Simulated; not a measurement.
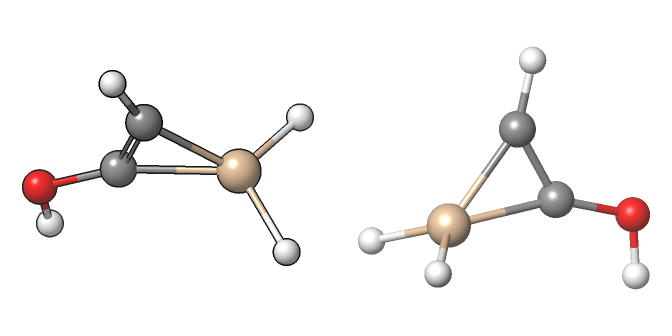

The picture comes from a calculation with the program.

Both panels show the same species. Colours: oxygen red, carbon grey, silicon light orange, hydrogen white.

**What is the molecular formula?**

C₂H₄OSi, 8 atoms: 2 carbon, 4 hydrogen, 1 oxygen and 1 silicon.

**Count the bonded pairs by element.**

2 C–Si, 2 Si–H, 1 C–O, 1 C–C, 1 O–H, 1 C–H.

**How many sets of symmetry-equivalent atoms are there?**

7: 1 O, 1 C, 1 C, 1 Si, 1 H, 1 H, 2 H.

**Write the SMILES.**

OC1=C[SiH2]1

**Describe its rings.**

Independent rings (smallest set): 1 of 3 members.

The PBE0-D4/def2-TZVP relaxation behind this (8 atoms in its input) took 29 s (wall time) on 2 threads of Intel Xeon Platinum 8488C. The host was shared, so the time is rough. The program was a development build.
